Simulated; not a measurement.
# SnSb2C3: one candidate of a structure search, part 2 of 3

The task: take a trial cell of SnSb2C3 to zero force and stress.

DFT PBE, scalar-relativistic, plane waves, PAW. The steps go on from the part before.

**4. Full relaxation**

The end of the coarse run is made exact in the group found at a tolerance of 0.06 Å and reduced to its primitive cell.

Contents of input.yaml:

```yaml
crystal:
  lattice:
    - [5.9733881807, 0.0, 0.0]
    - [-2.9866940903, 5.1731059111, 0.0]
    - [0.0, 0.0, 3.2027635785]
  atoms:
    - { symbol: Sn, position: [0.0, 0.0, 0.0] }
    - { symbol: Sb, position: [0.3333333333, 0.6666666667, 0.0] }
    - { symbol: Sb, position: [0.6666666667, 0.3333333333, 0.0] }
    - { symbol: C, position: [0.5, 0.0, 0.5] }
    - { symbol: C, position: [0.5, 0.5, 0.5] }
    - { symbol: C, position: [0.0, 0.5, 0.5] }
basis:
  ecutwfc: 420
kpoints:
  mp_grid: { grid: [6, 6, 12] }
hamiltonian:
  xc: pbe
scf:
  occupations: { method: gaussian, width: 0.1 }
output:
  forces: true
  stress: true
  eigenvalues: true
  write_density: true
  write_potential: true
  elf: true
  volumetric_format: npy
relax:
  adjacent_minimum: "off"
  f_tol: 0.01
  max_steps: 80
  cell: { stress_tol: 0.05 }
```

The run is started by

```bash
> dft run input.yaml --threads 1 --pin off --max-ram 2048MiB --backend cpu --events-out ev --progress --plain --runs-dir out
```

Log:

```text
Warning: RAYON_NUM_THREADS=1 ignored (pool sized by the plan → 1); use --threads N
Engine: dft, aarch64-unknown-linux-gnu
Pseudopotentials: kind: paw
Pseudopotential: Sn, paw, valence charge 14, recommended cutoff 420 eV (normal), Sn.paw
Pseudopotential: Sb, paw, valence charge 15, recommended cutoff 420 eV (normal), Sb.paw
Pseudopotential: C, paw, valence charge 4, recommended cutoff 420 eV (normal), C.paw
Functional definition: PBE
  parameter kappa = 0.804
  parameter beta = 0.06672455060314922
  exchange = pbe_x(kappa = kappa, mu = beta*pi^2/3)
  correlation = pbe_c(beta = beta)
Crystal: 6 atoms, lattice volume = 98.969 Å³
Basis set: ecut = 420 eV, 1943 PW (Γ), exchange–correlation on 80×80×48 points (8 copies of the dense FFT grid, shifted against one another)
Bands: 34, of which v1, the nominal top of the filled ones, is band 28 counted from 1 (27 counted from 0)
Symmetry: 24 space group operations
Space group: P6/mmm (ITA 191), of the structure as read, at distance tolerance 4.6e-5 Å
k-points: 49 of 432
Non-local potential: Sn, projectors of the file, l = 0: 2, l = 1: 2, l = 2: 2, l = 3: 2
Non-local potential: Sb, projectors of the file, l = 0: 2, l = 1: 2, l = 2: 2, l = 3: 2
Non-local potential: C, projectors of the file, l = 0: 2, l = 1: 2, l = 2: 1
PAW form: soft (Blöchl's): semilocal exchange-correlation on the pseudo side does not see the compensation charge
PAW one-centre angular grid: Sn, 590 points (default); XC on 64 Gauss nodes
PAW one-centre angular grid: Sb, 590 points (default); XC on 64 Gauss nodes
PAW one-centre angular grid: C, 110 points (default); XC on 64 Gauss nodes
Initial density: superposition of atomic densities (neutral atoms: chi_scale 0, normalization atom), corrected by the library's trained network
Initial wavefunctions: pseudopotential atomic-orbital guess
Functional: x = pbe(κ = 0.804, μ = 0.2195149727645171), c = pbe(β = 0.06672455060314922)
SCF iter   1: F=—  HF=-19734.178672 eV  |F-HF|=—  |Δ(HF+E_count)|=         —  Δρ=6.05e-3  dr2=3.54e-2  ethr=1.77e-3  ⟨swp⟩=6.4  Hψ=6996  notcnv=0
preconditioner: auto → Kerker (q_TF=auto, 2.481 Å⁻¹)  [metal: Δε(μ)=0.014 eV  Ē_g=12.318 eV  σ=0.100 eV  W_gap=0.08  n_scr=32 (ndim 8)  ℏωp=22.4 eV  f_vac=0.000  D(μ)=3.45/eV (n_scr^D=32)]
SCF iter   2: F=—  HF=-19734.172711 eV  |F-HF|=—  |Δ(HF+E_count)|=   5.96e-3  Δρ=3.32e-3  dr2=1.23e-2  ethr=6.32e-5  ⟨swp⟩=1.0  Hψ=2058  notcnv=0
SCF iter   3: F=—  HF=-19734.170571 eV  |F-HF|=—  |Δ(HF+E_count)|=   2.14e-3  Δρ=7.24e-4  dr2=6.46e-4  ethr=2.20e-5  ⟨swp⟩=2.2  Hψ=2162  notcnv=0
SCF iter   4: F=—  HF=-19734.170446 eV  |F-HF|=—  |Δ(HF+E_count)|=   1.25e-4  Δρ=3.83e-4  dr2=1.40e-4  ethr=1.15e-6  ⟨swp⟩=2.6  Hψ=2683  notcnv=0
SCF iter   5: F=—  HF=-19734.170445 eV  |F-HF|=—  |Δ(HF+E_count)|=   1.79e-6  Δρ=1.03e-4  dr2=6.21e-6  ethr=2.50e-7  ⟨swp⟩=2.2  Hψ=2678  notcnv=0
SCF iter   6: F=—  HF=-19734.170418 eV  |F-HF|=—  |Δ(HF+E_count)|=   2.69e-5  Δρ=2.05e-5  dr2=4.81e-7  ethr=1.11e-8  ⟨swp⟩=2.0  Hψ=2950  notcnv=0
SCF iter   7: F=-19734.170418 eV  HF=-19734.170418 eV  |F-HF|=2.12e-8  |Δ(HF+E_count)|=   7.02e-8  Δρ=4.42e-6  dr2=4.28e-8  ethr=1.79e-10  ⟨swp⟩=12.3  Hψ=11810  notcnv=0
SCF 1 converged in 7 iterations: F = -19734.170418 eV  dr2 = 4.28e-8
relax step   1: F+E_penalty+E_count = -19734.17041778 eV  Δ(F+E_penalty+E_count) = +0.000e0 eV  max|allowed force component| = 1.234e-17 eV/Å  Δτ_max = 0.0000 Å  P = -0.446 GPa  Ω = 98.969 Å³  (7 SCF iters, dr2 threshold 1.00e-7 eV, accepted)
Crystal: 6 atoms, lattice volume = 99.968 Å³
Basis set: ecut = 420 eV, 1973 PW (Γ), exchange–correlation on 80×80×48 points (8 copies of the dense FFT grid, shifted against one another)
Initial density: handed on by an earlier stage of this run
Initial wavefunctions: those handed on with the density
iter 1 solved again at ethr=7.53e-5 eV; its pass at ethr=3.10e-3 eV (dr2=4.22e-2 eV) is discarded
SCF iter   1: F=—  HF=-19734.090029 eV  |F-HF|=—  |Δ(HF+E_count)|=         —  Δρ=6.33e-3  dr2=4.17e-2  ethr=7.53e-5  ⟨swp⟩=1.7  Hψ=9700  notcnv=0
preconditioner: auto → Kerker (q_TF=auto, 2.477 Å⁻¹)  [metal: Δε(μ)=0.008 eV  Ē_g=12.401 eV  σ=0.100 eV  W_gap=0.05  n_scr=32 (ndim 8)  ℏωp=22.3 eV  f_vac=0.000  D(μ)=4.84/eV (n_scr^D=44)]
SCF iter   2: F=—  HF=-19734.084201 eV  |F-HF|=—  |Δ(HF+E_count)|=   5.83e-3  Δρ=3.60e-3  dr2=1.44e-2  ethr=7.44e-5  ⟨swp⟩=1.0  Hψ=1666  notcnv=0
SCF iter   3: F=—  HF=-19734.081181 eV  |F-HF|=—  |Δ(HF+E_count)|=   3.02e-3  Δρ=5.02e-4  dr2=3.34e-4  ethr=2.57e-5  ⟨swp⟩=2.0  Hψ=2064  notcnv=0
SCF iter   4: F=—  HF=-19734.081138 eV  |F-HF|=—  |Δ(HF+E_count)|=   4.34e-5  Δρ=1.08e-4  dr2=1.34e-5  ethr=5.97e-7  ⟨swp⟩=2.0  Hψ=2304  notcnv=0
SCF iter   5: F=—  HF=-19734.081140 eV  |F-HF|=—  |Δ(HF+E_count)|=   1.92e-6  Δρ=4.12e-5  dr2=1.77e-6  ethr=2.39e-8  ⟨swp⟩=3.0  Hψ=3200  notcnv=0
SCF iter   6: F=-19734.081140 eV  HF=-19734.081140 eV  |F-HF|=3.26e-9  |Δ(HF+E_count)|=   6.65e-7  Δρ=8.45e-6  dr2=7.96e-8  ethr=1.07e-9  ⟨swp⟩=10.7  Hψ=11890  notcnv=0
SCF 2 converged in 6 iterations: F = -19734.081140 eV  dr2 = 7.96e-8
relax step   2: F+E_penalty+E_count = -19734.08114026 eV  Δ(F+E_penalty+E_count) = +8.928e-2 eV  max|allowed force component| = 2.313e-17 eV/Å  Δτ_max = 0.0000 Å  P = -0.204 GPa  Ω = 99.968 Å³  energy of the carried Pulay correction = -1.091e-3 eV  (6 SCF iters, dr2 threshold 6.00e-7 eV, rejected (line search))
Crystal: 6 atoms, lattice volume = 99.217 Å³
iter 1 solved again at ethr=3.28e-5 eV; its pass at ethr=3.10e-3 eV (dr2=1.84e-2 eV) is discarded
SCF iter   1: F=—  HF=-19734.218652 eV  |F-HF|=—  |Δ(HF+E_count)|=         —  Δρ=4.45e-3  dr2=1.88e-2  ethr=3.28e-5  ⟨swp⟩=2.0  Hψ=9303  notcnv=0
preconditioner: auto → Kerker (q_TF=auto, 2.480 Å⁻¹)  [metal: Δε(μ)=0.013 eV  Ē_g=12.342 eV  σ=0.100 eV  W_gap=0.07  n_scr=32 (ndim 8)  ℏωp=22.4 eV  f_vac=0.000  D(μ)=2.48/eV (n_scr^D=14)]
SCF iter   2: F=—  HF=-19734.215952 eV  |F-HF|=—  |Δ(HF+E_count)|=   2.70e-3  Δρ=2.48e-3  dr2=6.22e-3  ethr=3.28e-5  ⟨swp⟩=1.0  Hψ=1666  notcnv=0
SCF iter   3: F=—  HF=-19734.214660 eV  |F-HF|=—  |Δ(HF+E_count)|=   1.29e-3  Δρ=3.54e-4  dr2=2.06e-4  ethr=1.11e-5  ⟨swp⟩=2.0  Hψ=2070  notcnv=0
SCF iter   4: F=—  HF=-19734.214639 eV  |F-HF|=—  |Δ(HF+E_count)|=   2.10e-5  Δρ=7.33e-5  dr2=6.80e-6  ethr=3.68e-7  ⟨swp⟩=2.0  Hψ=2372  notcnv=0
SCF iter   5: F=—  HF=-19734.214602 eV  |F-HF|=—  |Δ(HF+E_count)|=   3.71e-5  Δρ=2.84e-5  dr2=8.73e-7  ethr=1.21e-8  ⟨swp⟩=2.5  Hψ=2864  notcnv=0
SCF iter   6: F=—  HF=-19734.214604 eV  |F-HF|=—  |Δ(HF+E_count)|=   1.87e-6  Δρ=7.25e-6  dr2=6.57e-8  ethr=1.56e-9  ⟨swp⟩=2.0  Hψ=2484  notcnv=0
SCF iter   7: F=—  HF=-19734.214604 eV  |F-HF|=—  |Δ(HF+E_count)|=   1.18e-8  Δρ=2.05e-6  dr2=4.97e-9  ethr=1.17e-10  ⟨swp⟩=2.0  Hψ=2534  notcnv=0
SCF iter   8: F=—  HF=-19734.214604 eV  |F-HF|=—  |Δ(HF+E_count)|=  1.27e-10  Δρ=5.93e-7  dr2=4.60e-10  ethr=8.88e-12  ⟨swp⟩=2.0  Hψ=2534  notcnv=0
SCF iter   9: F=-19734.214604 eV  HF=-19734.214604 eV  |F-HF|=3.64e-12  |Δ(HF+E_count)|=  8.37e-11  Δρ=1.68e-7  dr2=2.47e-11  ethr=1.00e-12  ⟨swp⟩=6.5  Hψ=8014  notcnv=0
SCF 3 converged in 9 iterations: F = -19734.214604 eV  dr2 = 2.47e-11
relax step   3: F+E_penalty+E_count = -19734.21460420 eV  Δ(F+E_penalty+E_count) = -4.419e-2 eV  max|allowed force component| = 7.055e-17 eV/Å  Δτ_max = 0.0000 Å  P = -0.516 GPa  Ω = 99.217 Å³  energy of the carried Pulay correction = -2.561e-4 eV  (9 SCF iters, accepted)
[... 13 lines left out ...]
relax step   4: F+E_penalty+E_count = -19734.21594897 eV  Δ(F+E_penalty+E_count) = -1.345e-3 eV  max|allowed force component| = 4.472e-17 eV/Å  Δτ_max = 0.0000 Å  P = -0.130 GPa  Ω = 98.804 Å³  energy of the carried Pulay correction = +2.522e-4 eV  (6 SCF iters, dr2 threshold 6.00e-7 eV, accepted)
[... 12 lines left out ...]
relax step   5: F+E_penalty+E_count = -19734.21618694 eV  Δ(F+E_penalty+E_count) = -2.380e-4 eV  max|allowed force component| = 5.667e-17 eV/Å  Δτ_max = 0.0000 Å  P = +0.001 GPa  Ω = 98.660 Å³  energy of the carried Pulay correction = +4.291e-4 eV  (6 SCF iters, dr2 threshold 5.59e-8 eV, accepted)
Basis set: ecut = 420 eV, 1949 PW (Γ), exchange–correlation on 90×90×48 points (8 copies of the dense FFT grid, shifted against one another)
Initial wavefunctions: pseudopotential atomic-orbital guess (no wavefunctions were taken with the density)
iter 1 solved again at ethr=2.60e-7 eV; its pass at ethr=3.10e-3 eV (dr2=1.45e-4 eV) is discarded
SCF iter   1: F=—  HF=-19734.216074 eV  |F-HF|=—  |Δ(HF+E_count)|=         —  Δρ=5.45e-5  dr2=2.99e-7  ethr=2.60e-7  ⟨swp⟩=3.1  Hψ=10989  notcnv=0
preconditioner: auto → Kerker (q_TF=auto, 2.483 Å⁻¹)  [metal: Δε(μ)=0.059 eV  Ē_g=12.361 eV  σ=0.100 eV  W_gap=0.33  n_scr=32 (ndim 8)  ℏωp=22.4 eV  f_vac=0.000  D(μ)=2.59/eV (n_scr^D=14)]
SCF iter   2: F=—  HF=-19734.216074 eV  |F-HF|=—  |Δ(HF+E_count)|=   5.38e-8  Δρ=2.95e-5  dr2=9.28e-8  ethr=5.34e-10  ⟨swp⟩=2.9  Hψ=3207  notcnv=0
SCF iter   3: F=—  HF=-19734.216075 eV  |F-HF|=—  |Δ(HF+E_count)|=   7.23e-7  Δρ=3.73e-6  dr2=6.17e-9  ethr=1.66e-10  ⟨swp⟩=2.0  Hψ=2553  notcnv=0
SCF iter   4: F=—  HF=-19734.216075 eV  |F-HF|=—  |Δ(HF+E_count)|=   1.39e-9  Δρ=1.21e-6  dr2=1.05e-9  ethr=1.10e-11  ⟨swp⟩=2.0  Hψ=2446  notcnv=0
SCF iter   5: F=—  HF=-19734.216075 eV  |F-HF|=—  |Δ(HF+E_count)|=  3.71e-10  Δρ=3.27e-7  dr2=1.06e-10  ethr=1.88e-12  ⟨swp⟩=2.0  Hψ=2495  notcnv=0
SCF iter   6: F=-19734.216075 eV  HF=-19734.216075 eV  |F-HF|=3.64e-12  |Δ(HF+E_count)|=  4.37e-11  Δρ=3.01e-8  dr2=2.77e-12  ethr=1.00e-12  ⟨swp⟩=6.2  Hψ=7553  notcnv=0
SCF 6 converged in 6 iterations: F = -19734.216075 eV  dr2 = 2.77e-12
relax step   6: F+E_penalty+E_count = -19734.21607464 eV  Δ(F+E_penalty+E_count) = +1.123e-4 eV  max|allowed force component| = 5.667e-17 eV/Å  Δτ_max = 0.0000 Å  P = +0.004 GPa  Ω = 98.660 Å³  stress off target by 3.53e-2 GPa  SCF on the basis re-selected at this cell (its energy is not comparable with the rows above)  (6 SCF iters)
basis re-selected at this cell: Δ(F+E_penalty+E_count) = +1.123e-4 eV, ΔP = +0.004 GPa vs the last step (what re-selecting the basis moved, of the pressure what is left beyond the Pulay correction that the steps carried, after the strain that the cell walked since its last selection, with what the two solves' SCF thresholds leave and, on support functions, any second-order correction that the steps lacked; it is no measure of the basis error at this ecutwfc). The dense FFT grid was sized anew with the basis: this SCF ran on 45×45×24 points, the steps before it on 40×40×24, so part of this shift can come from that change (see relax.cell in the input reference). This SCF's stress stands 3.53e-2 GPa from its target on what of the cell is left free (relax.cell.stress_tol is 5.00e-2 GPa) and its largest allowed force component is 5.67e-17 eV/Å (relax.f_tol is 1.00e-2 eV/Å): within both
SCF converged after 6 iterations
Free energy (F): -19734.216075 eV
Harris-Foulkes:  -19734.216075 eV  (|F-HF|=3.64e-12)
Internal energy: -19734.203105 eV  (E = F + TS)
E sigma→0 (E₀):  -19734.209590 eV
Entropy (-TS):   -0.012970 eV (-2.162 meV/atom)
Fermi energy:    11.393145 eV
--- Per-component energies (eV) ---
  E_band       = -317.163187
  E_kinetic    = 847.886564
  E_local      = -3975.046470  (includes V_loc(G=0)·N_el)
  E_nonlocal   = 779.654385
  E_hartree    = 1927.818522
  E_xc         = -800.064841
  E_vxc        = -462.415861  (∫ρ·V_xc dr)
  E_paw        = -13583.213451  (= ΣΔE_a)
  E_vpaw       = -1362.878809  (= ΣTr[D̂ρ^β])
  E_aug_tail   = 0.000008  (compensation charges beyond the density's cutoff)
  E_ewald      = -4931.237822
  E_smearing   = -0.012970  (= −TS)
  E_closure    = -0.000000  (closes the sum)
  Σ components = -19734.216075   (vs F -19734.216075, Δ=0.00e0)
--- Forces (eV/Å), atoms counted from 1 ---
  atom   1  Sn     0.00000000    -0.00000000     0.00000000
  atom   2  Sb     0.00000000    -0.00000000    -0.00000000
  atom   3  Sb    -0.00000000     0.00000000     0.00000000
  atom   4  C      0.00000000     0.00000000     0.00000000
  atom   5  C      0.00000000     0.00000000     0.00000000
  atom   6  C      0.00000000     0.00000000     0.00000000
  max |Σ_I F_I| component: 1.39e-17 eV/Å
--- Stress (GPa, compression-positive) ---
        0.024003       0.000000      -0.000000
        0.000000       0.024003      -0.000000
       -0.000000      -0.000000      -0.035333
  P = ⅓ Tr σ = 0.0042 GPa (0.042 kbar)
--- Band table (eV; the first three rows and the last of 49) ---
  k-point 0: bands = ["-18.0311", "-18.0135", "-17.9693", "-17.9693", "-17.9449", "-17.9449", "-17.9164", "-17.9164", "-17.8992", "-17.8992", "-10.5665", "-10.4651", "-10.4651", "-10.3675", "-10.3675", "-3.6627", "0.1910", "0.6648", "0.6648", "3.7442", "5.8765", "5.8765", "9.0118", "10.2557", "10.4562", "10.4562", "11.6172", "11.6172", "11.9241", "14.4783", "14.4783", "14.6519", "14.6519", "15.6922"]
  k-point 1: bands = ["-18.0209", "-18.0029", "-17.9689", "-17.9689", "-17.9444", "-17.9444", "-17.9207", "-17.9207", "-17.9032", "-17.9032", "-10.5488", "-10.4644", "-10.4644", "-10.3736", "-10.3736", "-3.5617", "0.2989", "0.7526", "0.7526", "3.8428", "5.9872", "5.9872", "7.8427", "10.5369", "10.5369", "10.9813", "10.9813", "11.2397", "11.9696", "13.4537", "14.5521", "14.5521", "14.9941", "14.9941"]
  k-point 2: bands = ["-17.9927", "-17.9739", "-17.9678", "-17.9678", "-17.9432", "-17.9432", "-17.9323", "-17.9323", "-17.9142", "-17.9142", "-10.5004", "-10.4625", "-10.4625", "-10.3903", "-10.3903", "-3.2590", "0.6237", "1.0110", "1.0110", "4.1264", "6.1849", "6.3164", "6.3164", "9.7450", "9.7450", "10.7691", "10.7691", "11.2535", "12.0977", "12.3883", "14.1629", "14.1629", "15.3864", "15.8944"]
  k-point 48: bands = ["-17.9830", "-17.9732", "-17.9701", "-17.9701", "-17.9570", "-17.9520", "-17.9520", "-17.9266", "-17.8637", "-17.8637", "-10.4582", "-10.4582", "-10.4542", "-10.4542", "-10.2992", "0.5508", "0.5508", "1.7298", "1.7298", "2.6325", "4.6649", "7.3543", "7.4576", "7.4576", "8.0235", "9.3760", "9.3760", "11.0891", "11.1879", "11.1879", "12.1056", "13.5304", "13.5304", "13.7375"]
--- Relaxed structure (5 steps of the walk, 4 accepted, 1 SCFs on fresh bases) ---
  F+E_penalty+E_count = -19734.21607464 eV   max|allowed force component| = 5.667e-17 eV/Å   (the final SCF, on the basis selected at the relaxed cell)
  cell:  # Å, volume = 98.6596 Å³
    - [6.024552931933372, -2.911478994237704e-11, -1.2618024993157206e-18]
    - [-3.0122764659414716, 5.217415885512879, 6.309012496525793e-19]
    - [-6.765431888632687e-19, -1.7780273627930667e-34, 3.138767914867909]
  atoms:
    - { symbol: Sn, position: [-1.0413052227127138e-35, -1.4866011631011723e-36, -8.221360338670792e-37] }
    - { symbol: Sb, position: [0.33333333333333326, 0.6666666666666667, -2.766743092618566e-36] }
    - { symbol: Sb, position: [0.6666666666666667, 0.33333333333333326, -4.81482486096809e-35] }
    - { symbol: C, position: [0.5, 3.1334482606400486e-31, 0.49999999999999994] }
    - { symbol: C, position: [0.5, 0.5, 0.49999999999999994] }
    - { symbol: C, position: [-2.7699426786287643e-17, 0.5, 0.49999999999999994] }
```

Run time: 53 s. Hardware: 1 thread of Arm Neoverse V2, shared host; peak memory 0.45 GiB.

Relaxation path:

| step | E - E(step 1) (eV/cell) | largest force component (eV/Å) | pressure (GPa) | volume (Å³) |
| --- | --- | --- | --- | --- |
| 1 | 0.0000 | 0.0000 | -0.45 | 98.97 |
| 2 | 0.0893 | 0.0000 | -0.20 | 99.97 |
| 3 | -0.0442 | 0.0000 | -0.52 | 99.22 |
| 4 | -0.0455 | 0.0000 | -0.13 | 98.80 |
| 5 | -0.0458 | 0.0000 | 0.00 | 98.66 |
| 6 | -0.0457 | 0.0000 | 0.00 | 98.66 |

Step 1 is the start. Step 6 repeats the geometry before it on a plane-wave basis chosen anew for that cell, so its energy need not be comparable with the rows above. Step 2 was tried and not accepted.

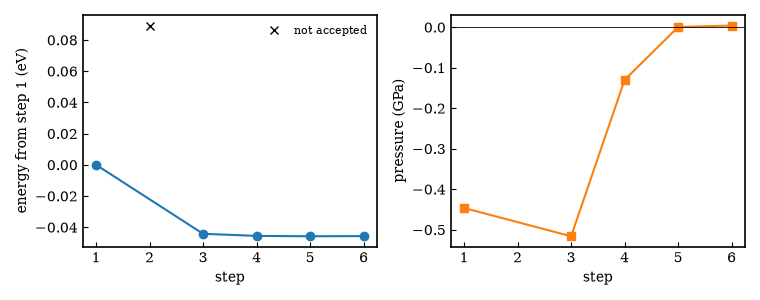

Energy and pressure along the relaxation.

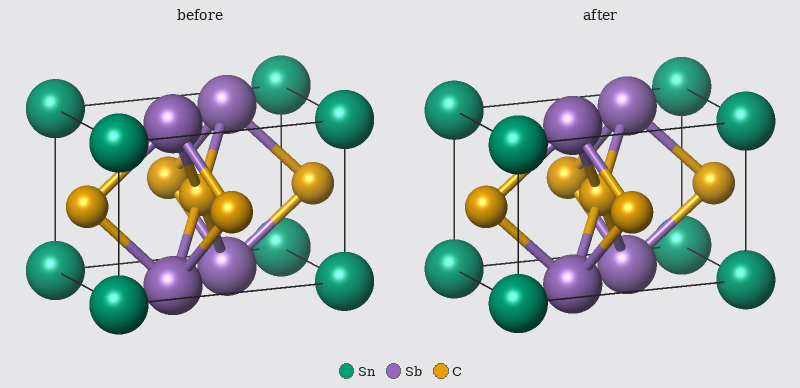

The structure before (left) and after (right) the relaxation, drawn at the same scale. The change is too small to see at this scale.

|  | before | after | change |
| --- | --- | --- | --- |
| a (Å) | 5.973 | 6.025 | +0.9 % |
| b (Å) | 5.973 | 6.025 | +0.9 % |
| c (Å) | 3.203 | 3.139 | -2.0 % |
| volume (Å³/atom) | 16.49 | 16.44 | -0.3 % |
| shortest distance (Å) | 2.353 | 2.343 | -0.5 % |
| space group (0.01 Å) | P6/mmm | P6/mmm | same |

The run keeps the 24 symmetry operations of the start, so it could not have lowered the symmetry.

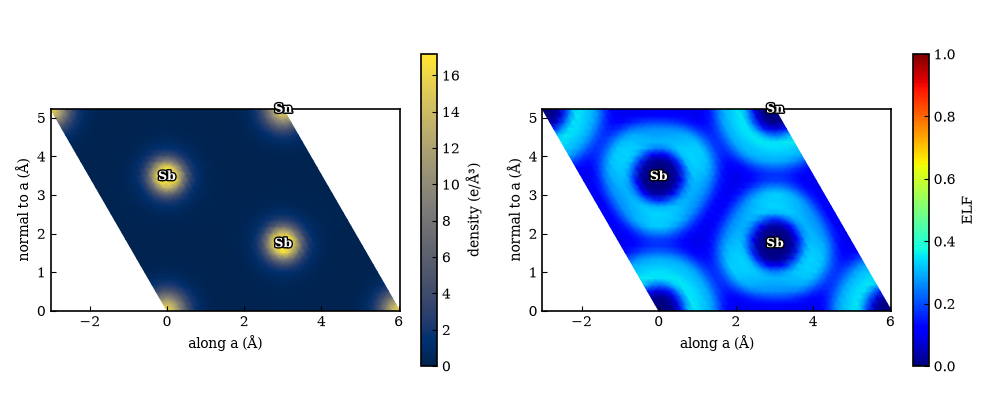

Density (left) and ELF (right) in a lattice plane of the grid's cell (edges 6.02 and 6.02 Å, at 1.000 of the third edge), which holds Sn and Sb. Only atoms in the plane are labelled; the density scale stops at 17.17 e/Å³. Both are smooth fields of the valence electrons: close to the nuclei they are not physical.

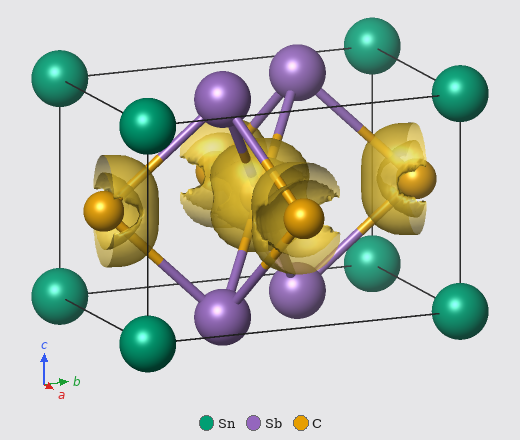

Surface of ELF = 0.77, drawn in one cell.

Maxima of ELF outside the ion cores: 0.83 in the shell around C, 0.6 Å from C.

[end of part 2 of 3]
